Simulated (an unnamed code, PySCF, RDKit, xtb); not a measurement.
# Which structure has the formula C2H6ClGa?

Only the formula C2H6ClGa is given. Aim: find the structure of lowest free energy at 400 K, then its properties.

Plan: many cheap relaxations first (GFN2-xTB), then density-functional screening, relaxation at B3LYP-D3(BJ)/def2-SVP, vibrations and a final energy. The numbers are computed, not measured.

10 further runs of the same task are left out: 10 set aside as unsound or not needed.

### 1 Drawing up candidates

All bonding patterns within simple valence rules are listed by program: one Lewis structure each, at most two rings and one unusual centre or charged pair. O–O, O–halogen and N–halogen bonds and N–N–N chains are not drawn. That gives 5 candidates.

```csv
label,SMILES,spin
c245,[CH3][GaH][CH2]Cl,singlet
c356,C[CH2][GaH][Cl],singlet
c459,C[C@H](Cl)[GaH2],singlet
c472,ClC[CH2][GaH2],singlet
c762,[CH3][Ga]([CH3])[Cl],singlet
```

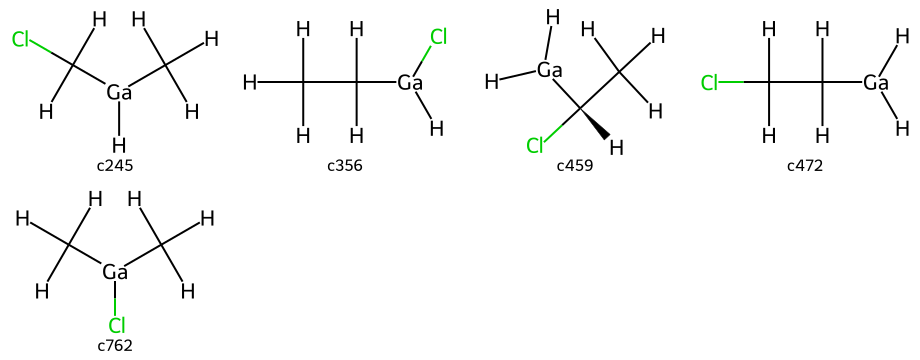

Structural formulas of the candidates.

Candidates are built by distance geometry, with a force field where one applies, in up to four conformers (letters a to d). 15 starts with atoms placed at random are added, to find patterns that the rules miss.

### 2 Cheap relaxation of all starts

All 21 starts are relaxed the same way. One of them, c768 (atoms placed at random), in full:

start.xyz

```xyz
10
c768
C      0.400940    -0.445500     2.433020
C     -0.148740     0.515970    -2.008010
Cl    -0.088690    -1.767990     1.066900
Ga     0.347480     0.818120     0.273280
H      1.619800     0.597400    -1.281220
H     -1.358910     1.938280    -0.364890
H     -1.631940     1.509450     0.559120
H      1.224550    -0.399820    -0.406740
H     -1.119890    -0.056190    -0.980500
H      1.574660     1.172170     1.019020
```

Launch:

```sh
$ xtb start.xyz --gfn 2 --opt
```

What it wrote, shortened:

```text
* xtb version 6.7.1
[...]
          :  # basis functions                  34          :
[...]
          :  # electrons                        24          :
[...]
          :  Hamiltonian                  GFN2-xTB          :
[...]
          :  net charge                          0          :
          :  unpaired electrons                  0          :
[...]
   *** convergence criteria satisfied after 36 iterations ***
[...]
   *** GEOMETRY OPTIMIZATION CONVERGED AFTER 58 ITERATIONS ***
[...]
   *** convergence criteria satisfied after 3 iterations ***
[...]
         ::                     SUMMARY                     ::
         :::::::::::::::::::::::::::::::::::::::::::::::::::::
         :: total energy             -12.968528983850 Eh    ::
         :: gradient norm              0.000709981486 Eh/a0 ::
         :: HOMO-LUMO gap              2.213753853293 eV    ::
         ::.................................................::
         :: SCC energy               -13.071397537590 Eh    ::
         :: -> isotropic ES            0.006898208115 Eh    ::
         :: -> anisotropic ES          0.003198758344 Eh    ::
         :: -> anisotropic XC          0.010420348058 Eh    ::
         :: -> dispersion             -0.005086598834 Eh    ::
         :: repulsion energy           0.102868553741 Eh    ::
         :: add. restraining           0.000000000000 Eh    ::
         :: total charge               0.000000000000 e     ::
         :::::::::::::::::::::::::::::::::::::::::::::::::::::
[...]
        12        2.0000           -0.3531264              -9.6091 (HOMO)
        13                         -0.2717725              -7.3953 (LUMO)
[...]
     #   Z          covCN         q      C6AA      α(0)
     1   6          2.664    -0.125    31.164     9.134
     2   6          3.612    -0.165    24.294     7.116
     3  17          1.583    -0.106   102.490    15.489
     4  31          2.404     0.076   216.836    33.023
     5   1          0.924     0.062     2.176     2.307
     6   1          0.690     0.042     2.610     2.573
     7   1          0.690     0.040     2.634     2.585
     8   1          0.924     0.058     2.222     2.331
     9   1          0.924     0.057     2.240     2.340
    10   1          0.922     0.062     2.173     2.305
[...]
     #   Z sym  total        # sym  WBO       # sym  WBO       # sym  WBO
 ---------------------------------------------------------------------------
     1   6      3.231 --     4      1.106    10      0.924     3      0.870
                             2      0.305
     2   6      3.963 --     5      0.936     8      0.933     9      0.931
                             4      0.848     1      0.305
     3  17      1.384 --     1      0.870     4      0.500
     4  31      2.885 --     1      1.106     2      0.848     3      0.500
                             7      0.108
     5   1      0.996 --     2      0.936
     6   1      0.992 --     7      0.887
     7   1      0.998 --     6      0.887     4      0.108
     8   1      0.997 --     2      0.933
     9   1      0.997 --     2      0.931
    10   1      0.996 --     1      0.924
[...]
molecular dipole:
                 x           y           z       tot (Debye)
 q only:       -0.451       0.857      -0.648
   full:       -0.139       0.939      -1.274       4.038
molecular quadrupole (traceless):
[...]
          | TOTAL ENERGY              -12.968528983850 Eh   |
          | GRADIENT NORM               0.000709981486 Eh/α |
          | HOMO-LUMO GAP               2.213753853293 eV   |
           -------------------------------------------------
[...]
```

### 3 Distinct minima at GFN2-xTB

16 of the 21 relaxations converged. 16 distinct structures remain:

```csv
label,start,SMILES after,spin,energy (kcal/mol),note
c356a,drawn,[CH3][CH3].[Cl][Ga] ‡,singlet,-29.9,fell apart
c953,random,C[CH2][GaH][Cl],singlet,0.0,
c762a,drawn,[CH3][Ga]([CH3])[Cl],singlet,1.1,
c063,random,[CH3][CH2][Ga][ClH] ‡,singlet,38.2,
c172,random,[CH3][CH]1[Cl][GaH2]1 ‡,singlet,39.4,
c245a,drawn,[CH3][GaH]1[CH2][Cl]1 ‡,singlet,46.8,bonds changed
c663,random,[CH][CH].[Cl][Ga].[H][H].[H][H] ‡,singlet,62.8,fell apart
c384,random,[CH2][C]1[Cl][GaH2]1.[H][H] ‡,singlet,75.4,fell apart
c235,random,[CH2][C]1[Cl][Ga]1.[H][H].[H][H] ‡,singlet,79.6,fell apart
c931,random,[CH2][Ga]([CH3])[ClH] ‡,singlet,80.7,
c837,random,[CH2][GaH][Cl][CH3] ‡,singlet,81.9,
c532,random,[CH2][Ga]([CH3])[ClH] ‡,singlet,83.2,
c467,random,[CH][CH].[ClH].[Ga].[H].[H][H] ‡,singlet,97.2,fell apart
c768,random,[CH3][Ga]1[CH][Cl]1.[H][H] ‡,singlet,100.5,fell apart
c414,random,[CH2][Ga]1[CH2][Cl]1.[H][H] ‡,singlet,105.5,fell apart
c080,random,[CH2][C][GaH][ClH].[H][H] ‡,singlet,117.9,fell apart
```

‡ marks the bonded skeleton alone, with all bonds drawn single: no Lewis structure was assigned that passes a check against the bond lengths.

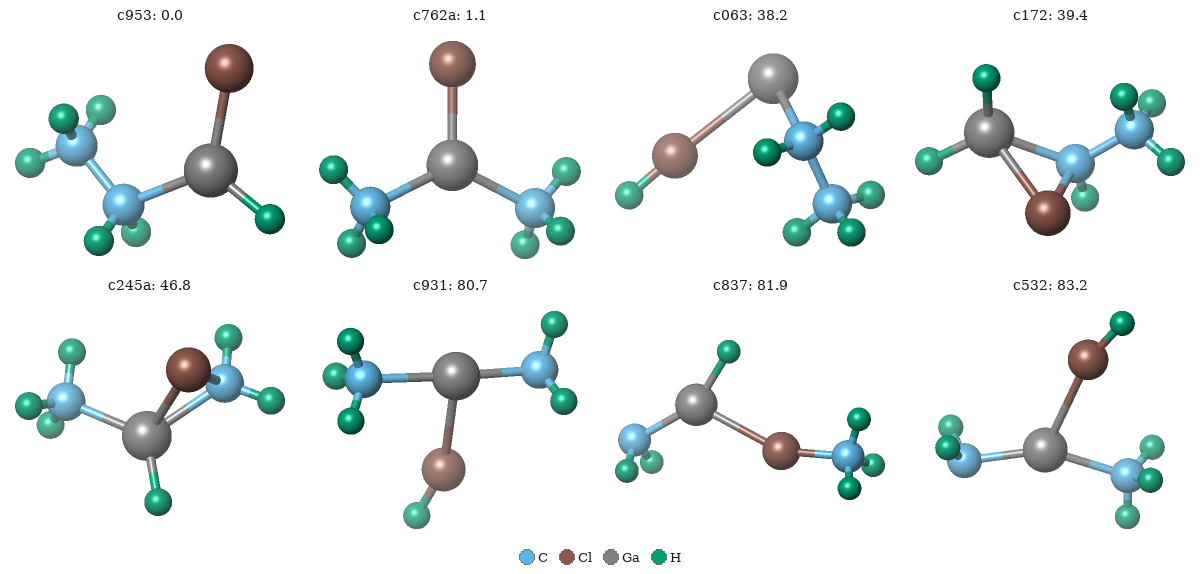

The 8 lowest minima that did not fall apart, with their GFN2-xTB energies in kcal/mol.

### 4 Single points on the low minima

A choice of the minima (the low ones first, few conformers of a pattern, up to a cap) and the lowest that fell apart get a single point at r2SCAN-D4/def2-SVP on the tight-binding geometry, and one at HF/STO-3G for comparison. The lowest singlets are also tried as triplets at the same geometry (label ending in t). The first, c953:

input.yaml

```yaml
crystal:
  periodic: [false, false, false]
  atoms:
    - symbol: C
      position_ang: [0.779010, 0.504304, -0.457064]
    - symbol: C
      position_ang: [0.785093, -1.021449, -0.560789]
    - symbol: Cl
      position_ang: [-1.600009, -0.241903, 2.190010]
    - symbol: Ga
      position_ang: [-0.484961, 1.109197, 1.052070]
    - symbol: H
      position_ang: [0.458150, 0.950679, -1.404592]
    - symbol: H
      position_ang: [-0.700107, 2.634795, 1.448764]
    - symbol: H
      position_ang: [1.789088, 0.879903, -0.260488]
    - symbol: H
      position_ang: [1.115904, -1.470628, 0.377714]
    - symbol: H
      position_ang: [-0.217930, -1.396752, -0.775242]
    - symbol: H
      position_ang: [1.452081, -1.359006, -1.353922]
basis:
  gaussian: {orbitals: def2-SVP}
hamiltonian: {xc: r2scan, dispersion: d4}
scf: {lower_state_search: off}
```

Launch:

```sh
$ dft run input.yaml --threads 2 --pin off --max-ram 4350MiB --events-out events.jsonl --progress --plain --runs-dir runs
```

What it wrote, shortened:

```text
Warning: RAYON_NUM_THREADS=2 ignored (pool sized by the plan → 2); use --threads N
Functional definition: r2SCAN
  name "r2SCAN"
[...]
1214 factors; their error is unknown
[...]
mean field -67059.33202538 eV, -2464.3849974848 hartree, gradient 6.6e-6 eV, S^2 0.000000; 0 other end points of the search recorded, 0 dependent functions left out
reference -67059.33203664 eV, -2464.3849978986 hartree; 33, 33 occupied and 75, 75 virtual orbitals, 1214 factors
Total energy: -67059.38236289 eV, -2464.3868473542 hartree
Checks for a lower state left out: stability, starts, cluster_reference, orbital_swaps, neighbouring_geometries, increment
```

Wall time 2.1 s (2 threads of Arm Neoverse V1, shared host).

Relative energies in kcal/mol, each column from its lowest structure that stays in one piece:

```csv
label,SMILES,spin,GFN2-xTB,HF/STO-3G,r2SCAN-D4/def2-SVP
c762a,[CH3][Ga]([CH3])[Cl],singlet,1.1,0.0,0.0
c356a,[CH3][CH3].[Cl][Ga] ‡,singlet,-29.9,35.3,3.6
c953,C[CH2][GaH][Cl],singlet,0.0,10.7,11.2
c172,[CH3][CH]1[Cl][GaH2]1 ‡,singlet,39.4,53.5,56.8
c063,[CH3][CH2][Ga][ClH] ‡,singlet,38.2,119.9,66.4
c762at,[CH3][Ga]([CH3])[Cl],triplet,–,–,110.1
c953t,C[CH2][GaH][Cl],triplet,–,–,111.4
c172t,[CH3][CH]1[Cl][GaH2]1 ‡,triplet,–,–,171.9
```

‡ marks the bonded skeleton alone, with all bonds drawn single: no Lewis structure was assigned that passes a check against the bond lengths.

### 5 Relaxing the best candidates

3 candidates are relaxed at B3LYP-D3(BJ)/def2-SVP (chosen among the lowest in one piece). The first, c762a:

input.yaml

```yaml
basis:
  gaussian: {orbitals: def2-SVP}
crystal:
  periodic: [false, false, false]
  atoms:
    - symbol: C
      position_ang: [-1.486786, -0.360538, 1.423633]
    - symbol: C
      position_ang: [-0.311539, -2.634638, -1.241912]
    - symbol: Cl
      position_ang: [-3.037294, -0.476617, -1.718072]
    - symbol: Ga
      position_ang: [-1.536080, -1.207210, -0.437823]
    - symbol: H
      position_ang: [-0.597548, 0.263731, 1.540377]
    - symbol: H
      position_ang: [-1.468872, -1.115804, 2.212389]
    - symbol: H
      position_ang: [-2.370337, 0.267870, 1.555541]
    - symbol: H
      position_ang: [-0.709902, -2.944251, -2.210993]
    - symbol: H
      position_ang: [0.695535, -2.238683, -1.392185]
    - symbol: H
      position_ang: [-0.232937, -3.510647, -0.595392]
hamiltonian: {xc: {name: B3LYP}, dispersion: d3bj}
scf: {lower_state_search: off}
relax: {f_tol: 0.003}
```

Launch:

```sh
$ dft run input.yaml --threads 2 --pin off --max-ram 4350MiB --events-out events.jsonl --progress --plain --runs-dir runs
```

What it wrote, shortened:

```text
Warning: RAYON_NUM_THREADS=2 ignored (pool sized by the plan → 2); use --threads N
[...]
Functional definition: B3LYP
  name "B3LYP"
[...]
1156 factors; integrals over basis functions are off by at most 3.0e-4 eV
[...]
mean field -67064.00402147 eV, -2464.5566901744 hartree, gradient 3.4e-6 eV, S^2 0.000000; 0 other end points of the search recorded, 0 dependent functions left out
[...]
reference -67064.00427163 eV, -2464.5566993675 hartree; 33, 33 occupied and 75, 75 virtual orbitals, 1156 factors
relax step   1: F+E_penalty+E_count = -67064.33134255 eV  Δ(F+E_penalty+E_count) = +0.000e0 eV  max|allowed force component| = 1.574e0 eV/Å  Δτ_max = 0.0000 Å  (15 SCF iters, accepted)
[...]
relax step   9: F+E_penalty+E_count = -67064.47018854 eV  Δ(F+E_penalty+E_count) = -5.474e-4 eV  max|allowed force component| = 6.342e-2 eV/Å  Δτ_max = 0.0764 Å  (17 SCF iters, accepted)
[...]
Atom 1 at    -0.396892    -2.671352    -1.182413 Å, force     0.000579    -0.001096     0.000222 eV/Å
Atom 2 at    -2.345714     0.123061    -1.928592 Å, force    -0.000226     0.000558     0.000127 eV/Å
Atom 3 at    -1.335306    -1.114387    -0.427470 Å, force     0.000244    -0.001197    -0.000089 eV/Å
Atom 4 at    -1.140637     0.569016     1.484608 Å, force    -0.000591    -0.001274    -0.000123 eV/Å
Atom 5 at    -1.024082    -1.093746     2.147246 Å, force    -0.000285     0.000664    -0.000715 eV/Å
Atom 6 at    -2.611760    -0.408954     1.670244 Å, force     0.001534     0.000114    -0.000726 eV/Å
Atom 7 at    -1.115561    -3.301472    -1.730185 Å, force     0.000910     0.001446     0.000655 eV/Å
Atom 8 at     0.359039    -2.326883    -1.906010 Å, force    -0.001311    -0.000343     0.000941 eV/Å
Atom 9 at     0.096034    -3.277034    -0.407661 Å, force    -0.000225     0.000519    -0.001045 eV/Å
Dipole moment:     0.253592    -0.310360     0.376716 e Å
Checks for a lower state left out: stability, starts, cluster_reference, orbital_swaps, neighbouring_geometries, increment
```

Wall time 75 s (2 threads of Arm Neoverse V1, shared host).

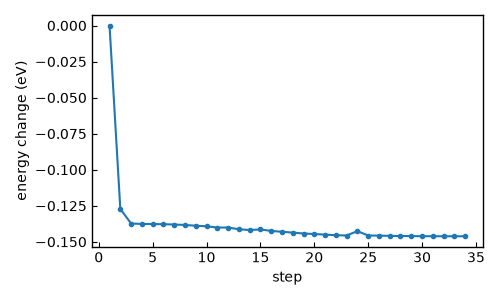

Energy along the run, all evaluated steps.

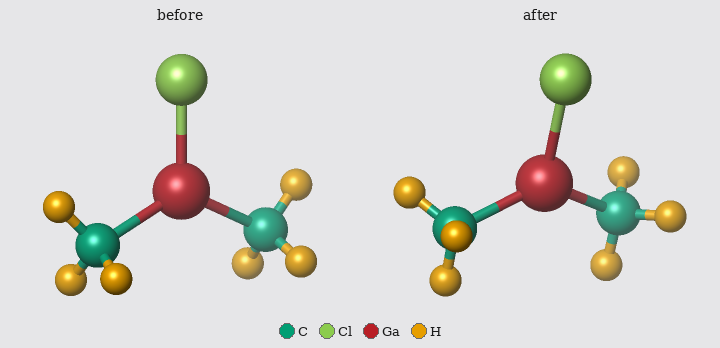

Before and after, at one scale.

After the run. Bond lengths: C1–Ga4 1.968 Å, C2–Ga4 1.968 Å, Cl3–Ga4 2.192 Å, C1–H5 1.102 Å, C1–H6 1.100 Å, C1–H7 1.102 Å, C2–H8 1.102 Å, C2–H9 1.102 Å, C2–H10 1.100 Å. Some angles: C1–Ga4–C2 132.4°, C1–Ga4–Cl3 113.8°, C2–Ga4–Cl3 113.8°, Ga4–C1–H5 109.4°, Ga4–C1–H6 112.3°, Ga4–C1–H7 109.4°, Ga4–C2–H8 109.4°, Ga4–C2–H9 109.4°, Ga4–C2–H10 112.3°, H5–C1–H6 109.1°.

### 6 The relaxed candidates

```csv
label,spin,r2SCAN-D4/def2-SVP (kcal/mol),"B3LYP-D3(BJ)/def2-SVP, relaxed (kcal/mol)",time,note
c762a,singlet,0.0,0.0,75 s,
c953,singlet,11.2,9.9,16 s,
c172,singlet,56.8,54.3,24 s,rearranged to [CH3][CH]([Cl])[GaH2] ‡
```

‡ marks the bonded skeleton alone, with all bonds drawn single: no Lewis structure was assigned that passes a check against the bond lengths.

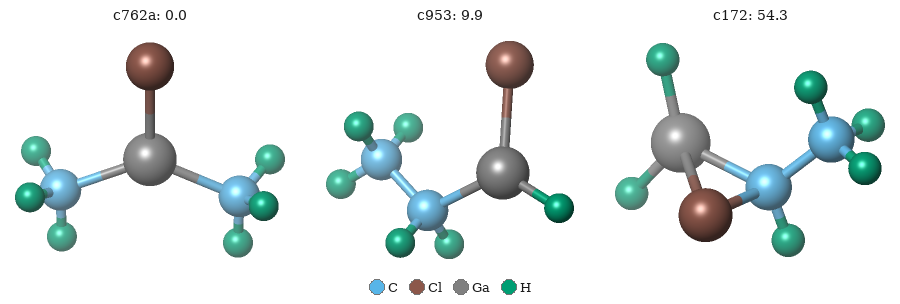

The relaxed structures, with energies at B3LYP-D3(BJ)/def2-SVP in kcal/mol.

### 7 Harmonic analysis of the finalists

The lowest few in one piece go on as finalists. Harmonic vibrations at B3LYP-D3(BJ)/def2-SVP test each finalist and give the zero-point energy and the thermal terms. The first, c762a:

input.yaml

```yaml
crystal:
  periodic: [false, false, false]
  atoms:
    - symbol: C
      position_ang: [-1.540881, -0.455036, 1.415797]
    - symbol: C
      position_ang: [-0.396892, -2.671352, -1.182413]
    - symbol: Cl
      position_ang: [-2.345714, 0.123061, -1.928592]
    - symbol: Ga
      position_ang: [-1.335306, -1.114387, -0.427470]
    - symbol: H
      position_ang: [-1.140637, 0.569016, 1.484608]
    - symbol: H
      position_ang: [-1.024082, -1.093746, 2.147246]
    - symbol: H
      position_ang: [-2.611760, -0.408954, 1.670244]
    - symbol: H
      position_ang: [-1.115561, -3.301472, -1.730185]
    - symbol: H
      position_ang: [0.359039, -2.326883, -1.906010]
    - symbol: H
      position_ang: [0.096034, -3.277034, -0.407661]
basis:
  gaussian:
    orbitals: def2-SVP
phonons: {}
hamiltonian:
  xc: {name: B3LYP}
  dispersion: d3bj
scf:
  lower_state_search: "off"
```

Launch:

```sh
$ dft run input.yaml --threads 2 --pin off --max-ram 4350MiB --events-out events.jsonl --progress --plain --runs-dir runs
```

What it wrote, shortened:

```text
Warning: RAYON_NUM_THREADS=2 ignored (pool sized by the plan → 2); use --threads N
Functional definition: B3LYP
  name "B3LYP"
[...]
1157 factors; integrals over basis functions are off by at most 3.7e-4 eV
[...]
mean field -67064.14581101 eV, -2464.5619008441 hartree, gradient 2.9e-6 eV, S^2 0.000000; 0 other end points of the search recorded, 0 dependent functions left out
[...]
reference -67064.14605940 eV, -2464.5619099719 hartree; 33, 33 occupied and 75, 75 virtual orbitals, 1157 factors
[...]
1157 factors; integrals over basis functions are off by at most 3.7e-4 eV
mean field -67064.14565626 eV, -2464.5618951570 hartree, gradient 1.6e-6 eV, S^2 0.000000; 0 other end points of the search recorded, 0 dependent functions left out
[...]
reference -67064.14590463 eV, -2464.5619042844 hartree; 33, 33 occupied and 75, 75 virtual orbitals, 1157 factors
[...]
Atom 3 at    -1.335306    -1.114387    -0.427470 Å, force     0.000276    -0.001256    -0.000028 eV/Å
Atom 4 at    -1.140637     0.569016     1.484608 Å, force    -0.000614    -0.001267    -0.000148 eV/Å
Atom 5 at    -1.024082    -1.093746     2.147246 Å, force    -0.000290     0.000666    -0.000717 eV/Å
Atom 6 at    -2.611760    -0.408954     1.670244 Å, force     0.001534     0.000118    -0.000707 eV/Å
Atom 7 at    -1.115561    -3.301472    -1.730185 Å, force     0.000924     0.001438     0.000654 eV/Å
Atom 8 at     0.359039    -2.326883    -1.906010 Å, force    -0.001338    -0.000321     0.000913 eV/Å
Atom 9 at     0.096034    -3.277034    -0.407661 Å, force    -0.000234     0.000522    -0.001048 eV/Å
Dipole moment:     0.253592    -0.310361     0.376717 e Å
Vibrations: 32.45 42.58 144.04 144.16 148.52 387.84 535.54 599.53 634.04 715.33 738.56 774.77 1218.03 1219.25 1423.48 1426.89 1430.29 1430.89 3033.86 3035.12 3127.00 3127.58 3141.94 3142.52 cm⁻¹, zero-point energy 1.962312 eV
Checks for a lower state left out: stability, starts, cluster_reference, orbital_swaps, neighbouring_geometries, increment
```

Wall time 2 min (2 threads of Arm Neoverse V1, shared host).

### 8 Zero-point energy and free-energy terms

At 400 K and 1 atm, ideal gas, rigid rotor and harmonic oscillator:

```csv
label,SMILES,spin,point group,lowest mode (cm⁻¹),zero-point (kcal/mol),G − E (kcal/mol)
c762a,[CH3][Ga]([CH3])[Cl],singlet,C2v,32,45.3,14.8
c953,C[CH2][GaH][Cl],singlet,C1,22,45.3,15.7
c172,[CH3][CH]([Cl])[GaH2] ‡,singlet,C1,123,43.1,14.6
```

Chiral structures get −RT ln 2 for their mirror image.

‡ marks the bonded skeleton alone, with all bonds drawn single: no Lewis structure was assigned that passes a check against the bond lengths.

### 9 Last filter: a higher level

Each finalist gets a single point at CCSD(T)/def2-SVP + MP2/def2-TZVPP - MP2/def2-SVP.

c762a, CCSD(T)/def2-SVP:

input.yaml

```yaml
basis:
  gaussian:
    orbitals: def2-SVP
crystal:
  periodic: [false, false, false]
  atoms:
    - {symbol: C, position_ang: [-1.540881, -0.455036, 1.415797]}
    - {symbol: C, position_ang: [-0.396892, -2.671352, -1.182413]}
    - {symbol: Cl, position_ang: [-2.345714, 0.123061, -1.928592]}
    - {symbol: Ga, position_ang: [-1.335306, -1.114387, -0.427470]}
    - {symbol: H, position_ang: [-1.140637, 0.569016, 1.484608]}
    - {symbol: H, position_ang: [-1.024082, -1.093746, 2.147246]}
    - {symbol: H, position_ang: [-2.611760, -0.408954, 1.670244]}
    - {symbol: H, position_ang: [-1.115561, -3.301472, -1.730185]}
    - {symbol: H, position_ang: [0.359039, -2.326883, -1.906010]}
    - {symbol: H, position_ang: [0.096034, -3.277034, -0.407661]}
correlation:
  method: ccsd_t
  frozen_orbitals: {Cl: 5, Ga: 9, H: 0, C: 1}
magnetization:
  spin_polarized: false
```

Launch:

```sh
$ dft run input.yaml --threads 2 --pin off --max-ram 4350MiB --events-out events.jsonl --progress --plain --runs-dir runs
```

What it wrote, shortened:

```text
Warning: RAYON_NUM_THREADS=2 ignored (pool sized by the plan → 2); use --threads N
Functional definition: HF
  name "HF"
[...]
1085 factors; integrals over basis functions are off by at most 1.2e-3 eV
[...]
mean field -66983.55987279 eV, -2461.6004222376 hartree, gradient 1.7e-6 eV, S^2 0.000000; 0 other end points of the search recorded, 0 dependent functions left out
16 core orbitals not correlated: weight in the atoms' cores, before any rotation towards them, 1.000 or more for the frozen orbitals, at most 0.000 for the correlated occupied ones
reference -66983.55987279 eV, -2461.6004222376 hartree; 17, 17 occupied and 75, 75 virtual orbitals, 1085 factors
second order -17.31909949 eV of doubles, -0.00000000 eV of singles
cycle   1  -17.72112993 eV  change   -4.0e-1 eV  update   9.5e-2
[...]
cycle   8  -18.29880878 eV  change   -3.0e-5 eV  update   3.9e-5
perturbative correction -0.52866724 eV, -0.0194281626 hartree
Total energy: -67002.38734881 eV, -2462.2923192196 hartree
```

It took 10 s on 2 threads of Arm Neoverse V1, shared host.

### 10 c762a at MP2/def2-TZVPP

Edit input.yaml of step 9 so:

```diff
@@ -1,4 +1 @@
-basis:
-  gaussian:
-    orbitals: def2-SVP
 crystal:
@@ -16,6 +13,7 @@
     - {symbol: H, position_ang: [0.096034, -3.277034, -0.407661]}
+basis:
+  gaussian:
+    orbitals: def2-TZVPP
 correlation:
-  method: ccsd_t
+  method: mp2
   frozen_orbitals: {Cl: 5, Ga: 9, H: 0, C: 1}
-magnetization:
-  spin_polarized: false
```

Launch:

```sh
$ dft run input.yaml --threads 2 --pin off --max-ram 4350MiB --events-out events.jsonl --progress --plain --runs-dir runs
```

What it wrote:

```text
Warning: RAYON_NUM_THREADS=2 ignored (pool sized by the plan → 2); use --threads N
Functional definition: HF
  name "HF"
  exchange = exact_x
  correlation = 0
1388 factors; integrals over basis functions are off by at most 1.4e-3 eV
mean field evaluation 1: about -66993.9197 eV, gradient 3.4e1 eV
mean field evaluation 2: about -66994.0076 eV, gradient 3.4e1 eV
mean field evaluation 4: about -66996.9491 eV, gradient 4.1e0 eV
mean field evaluation 8: about -66996.9897 eV, gradient 2.5e-1 eV
mean field -66996.98989040 eV, -2462.0939662813 hartree, gradient 2.0e-6 eV, S^2 0.000000; 0 other end points of the search recorded, 0 dependent functions left out
16 core orbitals not correlated: weight in the atoms' cores, before any rotation towards them, 1.000 or more for the frozen orbitals, at most 0.000 for the correlated occupied ones
reference -66996.98989040 eV, -2462.0939662813 hartree; 17, 17 occupied and 203, 203 virtual orbitals, 1388 factors
second order -21.08933671 eV of doubles, -0.00000000 eV of singles
Total energy: -67018.07922710 eV, -2462.8689851103 hartree
```

It took 5.4 s on 2 threads of Arm Neoverse V1, shared host.

(Part 1 of 2 ends here.)
